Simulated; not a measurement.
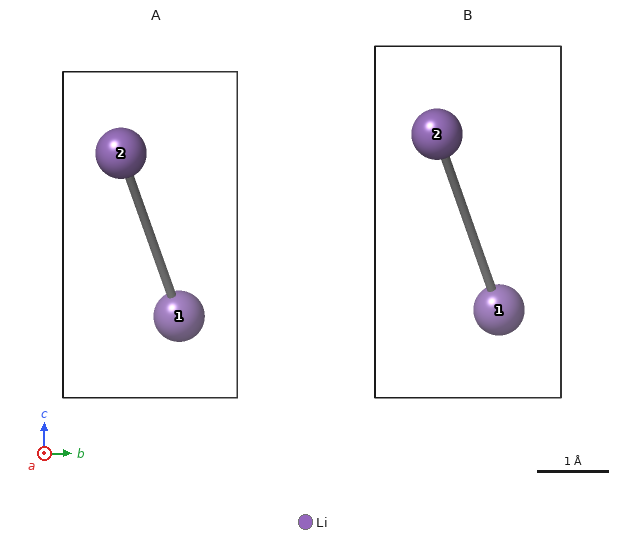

Two geometries of crystalline Li (a generated structure, set up in P6_3/mmc), drawn at one scale. One is the start of a relaxation, the other its converged end. The picture is a ball-and-stick view of the cell of the calculation, seen along the a axis.

Theory: DFT, PBE, PAW with the program's default frozen-core files, scalar-relativistic. (plane-wave cutoff 420 eV; k-point mesh 16 × 16 × 9; occupations fermi dirac; smearing width 0.05 eV; no spin polarisation; cell and atoms relaxed; force threshold 0.005 eV/Å; at most 80 steps)

Q: Which one is relaxed?

A: Structure B is the relaxed one. Case: cell and atoms relaxed from a first guess. No atom moves by more than 0.005 Å relative to the cell. Cell: a = b 2.860 → 3.054 Å (+6.8 %), c 4.634 → 4.995 Å (+7.8 %). Volume +22.9 %. Near-neighbour distances that change, for instance: Li1–Li2 2.845 → 3.057 Å, Li1–Li1 2.860 → 3.054 Å. The space group stays P6_3/mmc (No. 194). Over 3 accepted moves (4 points after the start) the energy falls by 83.5 meV per cell of the calculation. All forces vanish by symmetry, so only the cell relaxes. Pressure: 4.09 GPa at the start and 0.02 GPa at the end. At 1 point the geometry stayed and the basis and grid were re-selected for the new cell (energy shift of 0.1 meV per cell of the calculation at most each time).

The run behind this (2 atoms in its input) took 9.1 s on one thread of Arm Neoverse V1. Command: `dft run input.yaml --threads 1 --pin off --max-ram 2048MiB --backend cpu --events-out ev --progress --plain --runs-dir out`. The host was shared, and the program was a development build.
